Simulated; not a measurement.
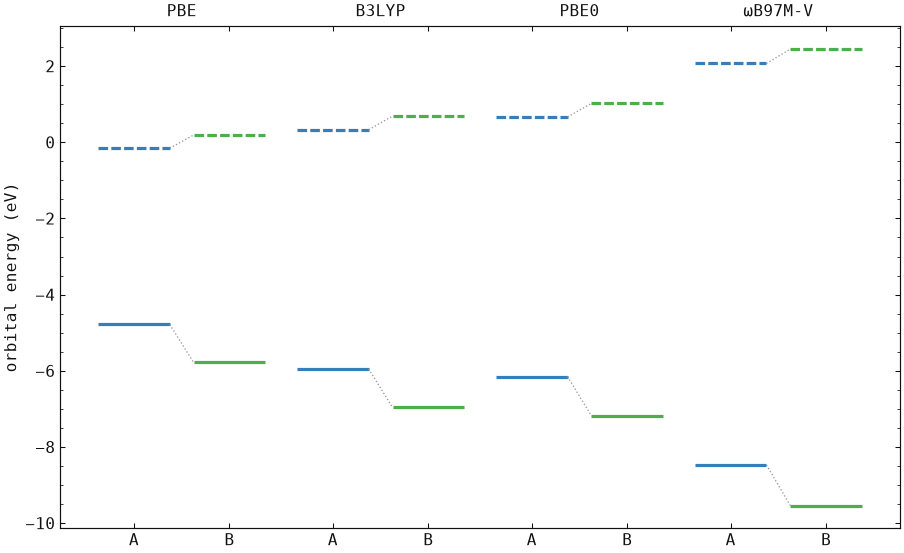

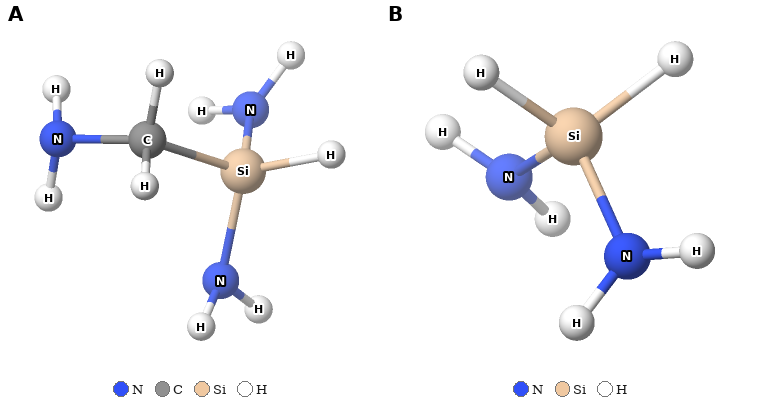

One change: A, CH₉N₃Si (SMILES NC[SiH](N)N), becomes B, SiN₂H₆ (SMILES N[SiH2]N). CH₄N (bound through C) on Si is replaced by H. HOMO (solid) and LUMO (dashed) computed in def2-TZVPP at PBE0-D4/def2-TZVP geometries, both minima by their frequencies, gas phase. Empty levels above zero depend strongly on the basis.

What does the change do to HOMO and LUMO?

Answer. PBE: the HOMO falls by 1.00 eV, the LUMO rises by 0.35 eV, and the separation goes from 4.63 to 5.97 eV. B3LYP: the HOMO falls by 1.01 eV, the LUMO rises by 0.36 eV, and the separation goes from 6.28 to 7.65 eV. PBE0: the HOMO falls by 1.03 eV, the LUMO rises by 0.35 eV, and the separation goes from 6.82 to 8.20 eV. ωB97M-V: the HOMO falls by 1.07 eV, the LUMO rises by 0.38 eV, and the separation goes from 10.54 to 11.99 eV.

Do the functionals agree on the effect?

Answer. They agree on the direction for both levels; the HOMO shift lies between −1.07 and −1.00 eV and the LUMO shift between 0.35 and 0.38 eV, while the separations themselves differ by up to 6.0 eV between functionals.

Note: one conformer of each flexible molecule.
